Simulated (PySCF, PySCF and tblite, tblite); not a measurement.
# C5H7BrSi: telling isomers apart by computed NMR, part 2 of 4

PySCF and tblite. Atoms count from 0.

## 9. Boltzmann average, isomer B: properties at KT3/pcSseg-1 in chloroform

Job settings and geometry (Å):

```
{"job": {"study": "conf", "smiles": "CC1=C(Br)C=C[SiH2]1", "search": {"seed": 7167, "n_embed": 45, "ff_keep": 10, "window": 2.5, "nmax": 3, "temps": [250, 298.15, 350], "t_ref": 298.15, "order": 0.002}, "level": {"nmr": {"xc": "KT3", "basis": "pcSseg-1", "solvent": "chloroform"}, "sp": {"xc": "PBE0", "basis": "def2-SVP", "solvent": "chloroform"}}, "kind": "conf"}, "charge": 0, "multiplicity": 1}
C      2.013830     0.086051    -0.534216
C      0.578002     0.062092    -0.156992
C     -0.224343     1.122088    -0.010833
Br     0.324830     2.940038    -0.265129
C     -1.611161     0.894116     0.366743
C     -1.959891    -0.385502     0.536010
Si    -0.466239    -1.484840     0.209905
H      2.169293    -0.482619    -1.451021
H      2.372854     1.102836    -0.688219
H      2.613379    -0.382306     0.246336
H     -2.271612     1.740220     0.488656
H     -2.958133    -0.675152     0.815500
H     -0.600580    -2.339146    -0.968396
H      0.019094    -2.198349     1.389491
```

The log of the run:

```text
conformer  sym    E(xTB)   E(DFT)   G(298.15 K)  weight  dipole/D
    1     Cs      0.000    0.000    0.000   1.0000    2.119

mean shielding (ppm) by class
class atoms           250 K   298.15 K      350 K
  0 C  0            163.037    163.037    163.037
  1 C  1             49.944     49.944     49.944
  2 C  2             46.613     46.613     46.613
  3 Br 3           2053.375   2053.375   2053.375
  4 C  4             36.676     36.676     36.676
  5 C  5             67.452     67.452     67.452
  6 Si 6            413.649    413.649    413.649
  7 H  7,8,9         29.359     29.359     29.359
  8 H  10            24.837     24.837     24.837
  9 H  11            25.809     25.809     25.809
 10 H  12,13          27.27      27.27      27.27
```

The search (ETKDG and KDG, MMFF94s, GFN2-xTB) embedded 45 structures, kept 1 distinct ones after the force field and 1 after xTB; 1 was carried on (window 2.5 kcal/mol at the search's own energies). Energies: PBE0/def2-SVP in chloroform with D3(BJ).

The conformers at 298 K:

| no. | group | mirror pair | ΔE xTB | ΔE DFT | ΔG | weight (%) | μ (D) | A, B, C (GHz) |
| --- | --- | --- | --- | --- | --- | --- | --- | --- |
| 1 | Cs | no | 0.00 | 0.00 | 0.00 | 100.0 | 2.12 | 2.97, 0.89, 0.69 |

Energies in kcal/mol. ΔG holds xTB vibrations and rotation, symmetry numbers and mirror pairs.

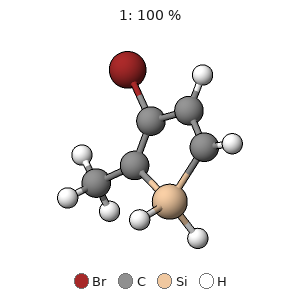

The one conformer.

Shifts against references run at the same level (13C TMS 185.3, 1H TMS 31.75, 29Si TMS 361.5 ppm of shielding), by class of atoms, at 298 K:

| atoms | environment | average |
| --- | --- | --- |
| C4 | alkene CH | 148.6 |
| C2 | fully substituted alkene carbon | 138.7 |
| C1 | fully substituted alkene carbon | 135.4 |
| C5 | alkene CH | 117.8 |
| C0 | allylic methyl carbon | 22.3 |
| H10 | hydrogen on an alkene CH | 6.91 |
| H11 | hydrogen on an alkene CH | 5.94 |
| H12, H13 | hydrogen on a silicon bonded to 2 C, in a 5-membered ring | 4.48 |
| H7, H8, H9 | hydrogen on an allylic methyl carbon | 2.39 |
| Br3 | bromine bonded to C | 2053 (σ) |
| Si6 | silicon bonded to 2 C, 2 H, in a 5-membered ring | -52.2 |

Effective distances for nuclear Overhauser effects, ⟨r⁻⁶⟩^(−1/6) over all pairs of two classes (Å): H10···H11 2.53; H11···H12 3.39; H7···H12 3.76.

## 10. GFN2-xTB relaxation, isomer C, conformer 1

Job settings and geometry (Å):

```
{"job": {"xc": "GFN2-xTB", "basis": "xTB", "kind": "relax"}, "charge": 0, "multiplicity": 1}
C      3.220300     0.377000     0.611200
C      1.859000     0.373900     0.031800
C      0.766800     0.355100    -0.423400
Si    -0.949100     0.343400    -1.149400
C     -1.951500    -1.132400    -0.499800
C     -2.396100     0.205400    -0.020900
Br    -4.046300     0.903100    -0.667300
H      3.973400     0.285400    -0.168900
H      3.347400    -0.451000     1.317000
H      3.395500     1.313700     1.152800
H     -1.114900     0.387300    -2.616300
H     -2.515000    -1.636700    -1.280700
H     -1.409900    -1.774400     0.177300
H     -2.180300     0.449800     1.013700
```

The log of the run:

```text
step      E/eV     max force
  0    -542.77251    3.668
  1    -542.66114    6.923
  2    -542.95380    1.073
  3    -543.00715    0.801
  4    -543.07122    1.288
  5    -543.10838    0.624
  6    -543.13075    0.506
  7    -543.15108    0.492
  8    -543.16366    0.464
  9    -543.17168    0.260
 10    -543.17847    0.237
 11    -543.18687    0.380
 12    -543.19469    0.355
 13    -543.19902    0.172
 14    -543.20086    0.105
 15    -543.20213    0.164
 16    -543.20360    0.180
 17    -543.20488    0.119
 18    -543.20561    0.061
 19    -543.20597    0.063
 20    -543.20631    0.078
 21    -543.20679    0.100
 22    -543.20729    0.099
 23    -543.20768    0.062
 24    -543.20794    0.050
 25    -543.20816    0.049
 26    -543.20844    0.063
 27    -543.20881    0.072
 28    -543.20924    0.070
 29    -543.20968    0.064
 30    -543.21008    0.068
 31    -543.21047    0.065
 32    -543.21086    0.059
 33    -543.21123    0.055
 34    -543.21154    0.051
 35    -543.21179    0.043
 36    -543.21203    0.051
 37    -543.21232    0.062
 38    -543.21262    0.061
 39    -543.21289    0.049
 40    -543.21309    0.036
 41    -543.21309    0.036
 42    -543.21317    0.049
 43    -543.21340    0.046
 44    -543.21351    0.026
 45    -543.21368    0.051
 46    -543.21380    0.048
 47    -543.21394    0.045
 48    -543.21410    0.039
 49    -543.21427    0.045
 50    -543.21443    0.049
 51    -543.21457    0.035
 52    -543.21471    0.041
 53    -543.21485    0.048
 54    -543.21496    0.029
 55    -543.21505    0.026
 56    -543.21514    0.032
 57    -543.21525    0.049
 58    -543.21536    0.045
 59    -543.21545    0.032
 60    -543.21551    0.022
 61    -543.21556    0.021
 62    -543.21560    0.021
 63    -543.21565    0.027
 64    -543.21570    0.023
 65    -543.21576    0.019
 66    -543.21582    0.021
 67    -543.21589    0.028
 68    -543.21598    0.034
 69    -543.21608    0.025
 70    -543.21615    0.023
 71    -543.21622    0.021
 72    -543.21628    0.022
 73    -543.21637    0.027
 74    -543.21647    0.031
 75    -543.21658    0.032
 76    -543.21666    0.020
 77    -543.21672    0.020
 78    -543.21677    0.021
 79    -543.21683    0.020
 80    -543.21687    0.017
 81    -543.21690    0.012
 82    -543.21693    0.013
 83    -543.21695    0.012
 84    -543.21697    0.010
 85    -543.21699    0.009
 86    -543.21700    0.006
 87    -543.21700    0.006
 88    -543.21700    0.005
 89    -543.21701    0.008
 90    -543.21701    0.010
 91    -543.21702    0.008
 92    -543.21702    0.004
```

Gain 0.445 eV; displacement 0.18 Å root mean square.

## 11. Shieldings, isomer C, conformer 1: KT3/pcSseg-1 in chloroform

Job settings and geometry (Å):

```
{"job": {"xc": "KT3", "basis": "pcSseg-1", "solvent": "chloroform", "kind": "nmr", "pop": false}, "charge": 0, "multiplicity": 1}
C      3.230771     0.453395     0.623621
C      1.924077     0.335282     0.024433
C      0.826076     0.232103    -0.464613
Si    -0.816541     0.092145    -1.254692
C     -2.007288    -1.201037    -0.564266
C     -2.275815     0.211803    -0.044983
Br    -3.977679     1.014763    -0.557735
H      3.998392     0.387116    -0.147066
H      3.382954    -0.348471     1.345719
H      3.321507     1.412194     1.133596
H     -1.005627     0.576723    -2.607110
H     -2.766327    -1.617142    -1.213392
H     -1.699306    -1.917643     0.186581
H     -2.135871     0.368296     1.017012
```

The log of the run:

```text
coarse grid: 56952 points
cycle   1  E = -3072.5898325757  dE = -5.073e-01  |g| = 7.246e-01  |ddm| = 3.864e+00
cycle   2  E = -3072.4685045276  dE =  1.213e-01  |g| = 8.533e-01  |ddm| = 1.672e+00
cycle   3  E = -3072.6617583352  dE = -1.933e-01  |g| = 2.935e-01  |ddm| = 1.336e+00
cycle   4  E = -3072.6794975572  dE = -1.774e-02  |g| = 1.599e-01  |ddm| = 4.153e-01
cycle   5  E = -3072.6860410815  dE = -6.544e-03  |g| = 5.187e-02  |ddm| = 1.796e-01
cycle   6  E = -3072.6866957394  dE = -6.547e-04  |g| = 1.529e-02  |ddm| = 5.388e-02
cycle   7  E = -3072.6867527930  dE = -5.705e-05  |g| = 4.554e-03  |ddm| = 1.842e-02
cycle   8  E = -3072.6867579857  dE = -5.193e-06  |g| = 9.077e-04  |ddm| = 5.007e-03
final grid: 118648 points
cycle   9  E = -3072.6867458040  dE =  3.455e-07  |g| = 1.480e-03  |ddm| = 4.437e-03
cycle  10  E = -3072.6867443490  dE =  1.455e-06  |g| = 2.757e-03  |ddm| = 4.324e-03
cycle  11  E = -3072.6867463503  dE = -2.001e-06  |g| = 4.532e-04  |ddm| = 2.742e-03
cycle  12  E = -3072.6867464020  dE = -5.180e-08  |g| = 1.079e-04  |ddm| = 4.567e-04
cycle  13  E = -3072.6867464047  dE = -2.686e-09  |g| = 2.948e-05  |ddm| = 1.098e-04
cycle  14  E = -3072.6867464050  dE = -2.556e-10  |g| = 5.705e-06  |ddm| = 3.591e-05
converged SCF energy = -3072.6867464050

GIAO shielding tensors (ppm)
atom      isotropic    diamagn.    paramagn.     s11        s22        s33       span
  0 C      177.801     254.747     -76.946    167.265    168.229    197.910     30.645
  1 C       79.008     271.189    -192.180    -18.860    -14.211    270.096    288.956
  2 C      117.120     253.789    -136.669     39.368     42.873    269.119    229.751
  3 Si     496.218     886.076    -389.858    401.422    405.079    682.153    280.730
  4 C      168.067     256.314     -88.247    134.597    169.291    200.311     65.714
  5 C      148.409     253.829    -105.420    100.797    135.920    208.510    107.713
  6 Br    2171.233    3125.405    -954.172   1552.485   1926.948   3034.266   1481.781
  7 H       29.427      25.933       3.494     24.491     27.714     36.077     11.586
  8 H       29.502      29.977      -0.475     24.481     27.926     36.099     11.618
  9 H       29.458      28.580       0.878     24.386     27.922     36.067     11.681
 10 H       28.280      28.667      -0.387     22.336     27.688     34.816     12.479
 11 H       30.666      30.503       0.163     25.197     29.515     37.288     12.091
 12 H       29.890      32.827      -2.937     25.289     26.306     38.076     12.786
 13 H       28.058      32.229      -4.171     20.665     27.712     35.796     15.131
```

It took 15 s on 1 thread of Arm Neoverse V2, shared host.

In short: HOMO -5.62 eV, LUMO -1.61 eV; dipole 4.35 D.

## 12. Single-point energy, isomer C, conformer 1: PBE0/def2-SVP in chloroform

Changed since step 11:

```diff
@@ -1,2 +1,2 @@
-{"job": {"xc": "KT3", "basis": "pcSseg-1", "solvent": "chloroform", "kind": "nmr", "pop": false}, "charge": 0, "multiplicity": 1}
+{"job": {"xc": "PBE0", "basis": "def2-SVP", "solvent": "chloroform", "kind": "sp"}, "charge": 0, "multiplicity": 1}
 C      3.230771     0.453395     0.623621
```

The log of the run:

```text
coarse grid: 56952 points
cycle   1  E = -3057.0634266350  dE = -3.253e-01  |g| = 3.974e-01  |ddm| = 4.215e+00
cycle   2  E = -3057.0628507281  dE =  5.759e-04  |g| = 3.959e-01  |ddm| = 9.078e-01
cycle   3  E = -3057.1046958634  dE = -4.185e-02  |g| = 8.939e-02  |ddm| = 4.727e-01
cycle   4  E = -3057.1063332306  dE = -1.637e-03  |g| = 4.506e-02  |ddm| = 1.139e-01
cycle   5  E = -3057.1068487387  dE = -5.155e-04  |g| = 9.834e-03  |ddm| = 4.266e-02
cycle   6  E = -3057.1068719788  dE = -2.324e-05  |g| = 3.435e-03  |ddm| = 1.281e-02
cycle   7  E = -3057.1068747988  dE = -2.820e-06  |g| = 8.827e-04  |ddm| = 4.182e-03
final grid: 118648 points
cycle   8  E = -3057.1068683756  dE =  2.880e-07  |g| = 1.374e-03  |ddm| = 2.574e-03
cycle   9  E = -3057.1068675290  dE =  8.466e-07  |g| = 2.229e-03  |ddm| = 3.550e-03
cycle  10  E = -3057.1068688869  dE = -1.358e-06  |g| = 1.319e-04  |ddm| = 2.220e-03
cycle  11  E = -3057.1068688908  dE = -3.889e-09  |g| = 3.032e-05  |ddm| = 1.243e-04
cycle  12  E = -3057.1068688911  dE = -2.301e-10  |g| = 4.545e-06  |ddm| = 2.957e-05
converged SCF energy = -3057.1068688911
```

It took 7.5 s on 1 thread of Arm Neoverse V2, shared host.

In short: HOMO -6.59 eV, LUMO -0.56 eV; dipole 4.39 D.

## 13. Averages, isomer C: properties at KT3/pcSseg-1 in chloroform

Job settings and geometry (Å):

```
{"job": {"study": "conf", "smiles": "CC#C[Si@H]1C[C@@H]1Br", "search": {"seed": 7167, "n_embed": 45, "ff_keep": 10, "window": 2.5, "nmax": 3, "temps": [250, 298.15, 350], "t_ref": 298.15, "order": 0.002}, "level": {"nmr": {"xc": "KT3", "basis": "pcSseg-1", "solvent": "chloroform"}, "sp": {"xc": "PBE0", "basis": "def2-SVP", "solvent": "chloroform"}}, "kind": "conf"}, "charge": 0, "multiplicity": 1}
C      3.230771     0.453395     0.623621
C      1.924077     0.335282     0.024433
C      0.826076     0.232103    -0.464613
Si    -0.816541     0.092145    -1.254692
C     -2.007288    -1.201037    -0.564266
C     -2.275815     0.211803    -0.044983
Br    -3.977679     1.014763    -0.557735
H      3.998392     0.387116    -0.147066
H      3.382954    -0.348471     1.345719
H      3.321507     1.412194     1.133596
H     -1.005627     0.576723    -2.607110
H     -2.766327    -1.617142    -1.213392
H     -1.699306    -1.917643     0.186581
H     -2.135871     0.368296     1.017012
```

The log of the run:

```text
conformer  sym    E(xTB)   E(DFT)   G(298.15 K)  weight  dipole/D
    1     C1      0.000    0.000    0.000   1.0000    4.391

mean shielding (ppm) by class
class atoms           250 K   298.15 K      350 K
  0 C  0            177.801    177.801    177.801
  1 C  1             79.008     79.008     79.008
  2 C  2             117.12     117.12     117.12
  3 Si 3            496.218    496.218    496.218
  4 C  4            168.067    168.067    168.067
  5 C  5            148.409    148.409    148.409
  6 Br 6           2171.233   2171.233   2171.233
  7 H  7,8,9         29.462     29.462     29.462
  8 H  10             28.28      28.28      28.28
  9 H  11            30.666     30.666     30.666
 10 H  12             29.89      29.89      29.89
 11 H  13            28.058     28.058     28.058
```

The search (ETKDG and KDG, MMFF94s, GFN2-xTB) embedded 45 structures, kept 1 distinct ones after the force field and 1 after xTB; 1 was carried on (window 2.5 kcal/mol at the search's own energies). Energies: PBE0/def2-SVP in chloroform with D3(BJ).

Conformer by conformer (298 K):

| no. | group | mirror pair | ΔE xTB | ΔE DFT | ΔG | weight (%) | μ (D) | A, B, C (GHz) |
| --- | --- | --- | --- | --- | --- | --- | --- | --- |
| 1 | C1 | no | 0.00 | 0.00 | 0.00 | 100.0 | 4.39 | 4.87, 0.46, 0.44 |

Energies in kcal/mol. ΔG holds xTB vibrations and rotation, symmetry numbers and mirror pairs.

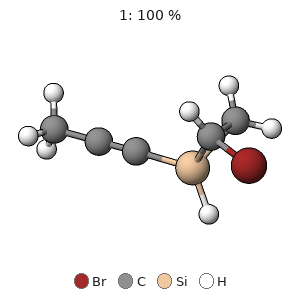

The one conformer.

Shifts against references run at the same level (13C TMS 185.3, 1H TMS 31.75, 29Si TMS 361.5 ppm of shielding), by class of atoms, at 298 K:

| atoms | environment | average |
| --- | --- | --- |
| C1 | alkyne carbon | 106.3 |
| C2 | alkyne carbon | 68.2 |
| C5 | three-membered-ring carbon bearing a halogen | 36.9 |
| C4 | three-membered-ring carbon | 17.2 |
| C0 | propargylic methyl carbon | 7.5 |
| H13 | hydrogen on a three-membered-ring carbon bearing a halogen | 3.69 |
| H10 | hydrogen on a silicon bonded to 3 C, in a 3-membered ring | 3.46 |
| H7, H8, H9 | hydrogen on a propargylic methyl carbon | 2.28 |
| H12 | hydrogen on a three-membered-ring carbon | 1.86 |
| H11 | hydrogen on a three-membered-ring carbon | 1.08 |
| Si3 | silicon bonded to 3 C, H, in a 3-membered ring | -134.7 |
| Br6 | bromine bonded to C | 2171 (σ) |

Effective distances for nuclear Overhauser effects, ⟨r⁻⁶⟩^(−1/6) over all pairs of two classes (Å): H11···H12 1.79; H12···H13 2.47; H11···H13 3.05; H10···H11 3.14; H10···H13 3.80; H10···H12 3.81.

## 14. GFN2-xTB relaxation, isomer D, conformer 1

Job settings and geometry (Å):

```
{"job": {"xc": "GFN2-xTB", "basis": "xTB", "kind": "relax"}, "charge": 0, "multiplicity": 1}
Br     0.925900     2.936300    -1.393200
C      0.352600     1.325200    -0.646200
C     -0.922300     0.927000    -0.658200
C     -1.524800    -0.334200    -0.103300
C     -0.583800    -1.312900     0.594800
C      0.739600    -1.179400     0.753100
Si     1.690500     0.291400     0.145500
H     -1.656000     1.587800    -1.133900
H     -2.019000    -0.878300    -0.911200
H     -2.304700    -0.061700     0.631300
H     -1.061900    -2.211900     0.975900
H      1.326900    -1.939200     1.263500
H      2.322000     0.990200     1.302900
H      2.714500    -0.140800    -0.843200
```

The log of the run:

```text
step      E/eV     max force
  0    -544.91497    1.447
  1    -544.97714    0.590
  2    -545.00297    0.412
  3    -545.01306    0.271
  4    -545.01931    0.239
  5    -545.02724    0.216
  6    -545.03480    0.259
  7    -545.03888    0.162
  8    -545.04048    0.107
  9    -545.04149    0.093
 10    -545.04232    0.075
 11    -545.04287    0.049
 12    -545.04314    0.042
 13    -545.04340    0.047
 14    -545.04361    0.033
 15    -545.04361    0.033
 16    -545.04367    0.023
 17    -545.04370    0.013
 18    -545.04372    0.014
 19    -545.04374    0.014
 20    -545.04376    0.015
 21    -545.04379    0.014
 22    -545.04380    0.009
 23    -545.04381    0.009
 24    -545.04381    0.007
 25    -545.04382    0.005
 26    -545.04382    0.005
 27    -545.04382    0.004
 28    -545.04382    0.004
 29    -545.04383    0.004
```

Relaxing gained 0.129 eV and moved the atoms by 0.05 Å on average (rms).

## 15. Shieldings, isomer D, conformer 1: KT3/pcSseg-1 in chloroform

Job settings and geometry (Å):

```
{"job": {"xc": "KT3", "basis": "pcSseg-1", "solvent": "chloroform", "kind": "nmr", "pop": false}, "charge": 0, "multiplicity": 1}
Br     0.872425     2.954267    -1.410851
C      0.356095     1.279585    -0.615797
C     -0.919463     0.925843    -0.656769
C     -1.488150    -0.335639    -0.091456
C     -0.577290    -1.306775     0.586345
C      0.734051    -1.196687     0.763267
Si     1.733643     0.268027     0.168668
H     -1.659834     1.564709    -1.127466
H     -2.003676    -0.864145    -0.904627
H     -2.278580    -0.058079     0.618828
H     -1.102549    -2.182854     0.955718
H      1.247630    -1.996682     1.278789
H      2.351453     1.030911     1.258938
H      2.733568    -0.082953    -0.845753
```

The log of the run:

```text
coarse grid: 56952 points
cycle   1  E = -3072.6747533090  dE = -4.742e-01  |g| = 6.532e-01  |ddm| = 3.762e+00
cycle   2  E = -3072.5886774214  dE =  8.608e-02  |g| = 7.262e-01  |ddm| = 1.301e+00
cycle   3  E = -3072.7277829991  dE = -1.391e-01  |g| = 2.254e-01  |ddm| = 1.089e+00
cycle   4  E = -3072.7407605251  dE = -1.298e-02  |g| = 8.800e-02  |ddm| = 3.320e-01
cycle   5  E = -3072.7426622910  dE = -1.902e-03  |g| = 1.886e-02  |ddm| = 9.374e-02
cycle   6  E = -3072.7427332016  dE = -7.091e-05  |g| = 1.102e-02  |ddm| = 2.752e-02
cycle   7  E = -3072.7427604162  dE = -2.721e-05  |g| = 1.914e-03  |ddm| = 1.042e-02
cycle   8  E = -3072.7427613647  dE = -9.485e-07  |g| = 7.238e-04  |ddm| = 2.884e-03
final grid: 118648 points
cycle   9  E = -3072.7427668419  dE =  2.118e-07  |g| = 1.217e-03  |ddm| = 2.807e-03
cycle  10  E = -3072.7427657213  dE =  1.121e-06  |g| = 2.301e-03  |ddm| = 3.718e-03
cycle  11  E = -3072.7427672340  dE = -1.513e-06  |g| = 3.403e-04  |ddm| = 2.506e-03
cycle  12  E = -3072.7427672579  dE = -2.384e-08  |g| = 7.974e-05  |ddm| = 3.267e-04
cycle  13  E = -3072.7427672594  dE = -1.583e-09  |g| = 7.768e-06  |ddm| = 7.826e-05
cycle  14  E = -3072.7427672595  dE = -1.273e-11  |g| = 3.533e-06  |ddm| = 1.111e-05
converged SCF energy = -3072.7427672595

GIAO shielding tensors (ppm)
atom      isotropic    diamagn.    paramagn.     s11        s22        s33       span
  0 Br    1953.343    3126.721   -1173.378   1440.013   1551.007   2869.009   1428.996
  1 C       58.455     257.508    -199.053    -23.131     77.542    120.954    144.085
  2 C       40.893     251.593    -210.700    -63.653     53.255    133.076    196.729
  3 C      142.702     251.177    -108.476    120.610    146.820    160.674     40.064
  4 C       41.197     253.532    -212.335    -70.359     36.720    157.229    227.588
  5 C       72.115     260.013    -187.899    -21.467     68.804    169.007    190.474
  6 Si     432.434     883.312    -450.878    395.077    440.270    461.954     66.878
  7 H       24.657      30.552      -5.895     21.187     22.928     29.855      8.668
  8 H       28.114      28.836      -0.722     24.239     27.035     33.068      8.830
  9 H       28.115      28.841      -0.727     24.239     27.038     33.067      8.828
 10 H       24.767      29.958      -5.190     22.625     24.658     27.019      4.394
 11 H       25.856      29.792      -3.936     24.254     26.107     27.206      2.952
 12 H       27.138      28.645      -1.507     23.895     25.837     31.683      7.787
 13 H       27.141      28.643      -1.503     23.895     25.844     31.684      7.789
```

Wall time 16 s (1 thread of Arm Neoverse V2, shared host).

In short: HOMO -6.04 eV, LUMO -1.21 eV; dipole 3.32 D.

## 16. Single-point energy, isomer D, conformer 1: PBE0/def2-SVP in chloroform

Changed since step 15:

```diff
@@ -1,2 +1,2 @@
-{"job": {"xc": "KT3", "basis": "pcSseg-1", "solvent": "chloroform", "kind": "nmr", "pop": false}, "charge": 0, "multiplicity": 1}
+{"job": {"xc": "PBE0", "basis": "def2-SVP", "solvent": "chloroform", "kind": "sp"}, "charge": 0, "multiplicity": 1}
 Br     0.872425     2.954267    -1.410851
```

The log of the run:

```text
coarse grid: 56952 points
cycle   1  E = -3057.1370396844  dE = -2.535e-01  |g| = 3.217e-01  |ddm| = 4.134e+00
cycle   2  E = -3057.1349203606  dE =  2.119e-03  |g| = 3.311e-01  |ddm| = 7.026e-01
cycle   3  E = -3057.1645561594  dE = -2.964e-02  |g| = 5.979e-02  |ddm| = 3.988e-01
cycle   4  E = -3057.1653194634  dE = -7.633e-04  |g| = 3.005e-02  |ddm| = 8.635e-02
cycle   5  E = -3057.1655425426  dE = -2.231e-04  |g| = 5.206e-03  |ddm| = 3.102e-02
cycle   6  E = -3057.1655491390  dE = -6.596e-06  |g| = 2.808e-03  |ddm| = 1.017e-02
final grid: 118648 points
cycle   7  E = -3057.1655476275  dE =  2.565e-06  |g| = 4.192e-03  |ddm| = 7.723e-03
cycle   8  E = -3057.1655395021  dE =  8.125e-06  |g| = 6.936e-03  |ddm| = 1.151e-02
cycle   9  E = -3057.1655519184  dE = -1.242e-05  |g| = 5.835e-04  |ddm| = 7.239e-03
cycle  10  E = -3057.1655519911  dE = -7.273e-08  |g| = 6.088e-05  |ddm| = 5.989e-04
cycle  11  E = -3057.1655519921  dE = -1.002e-09  |g| = 4.247e-06  |ddm| = 7.145e-05
cycle  12  E = -3057.1655519921  dE = -1.182e-11  |g| = 2.141e-06  |ddm| = 8.372e-06
converged SCF energy = -3057.1655519921
```

It took 8.8 s on 1 thread of Arm Neoverse V2, shared host.

In short: HOMO -7.06 eV, LUMO -0.19 eV; dipole 3.43 D.

(Part 2 of 4 ends here.)
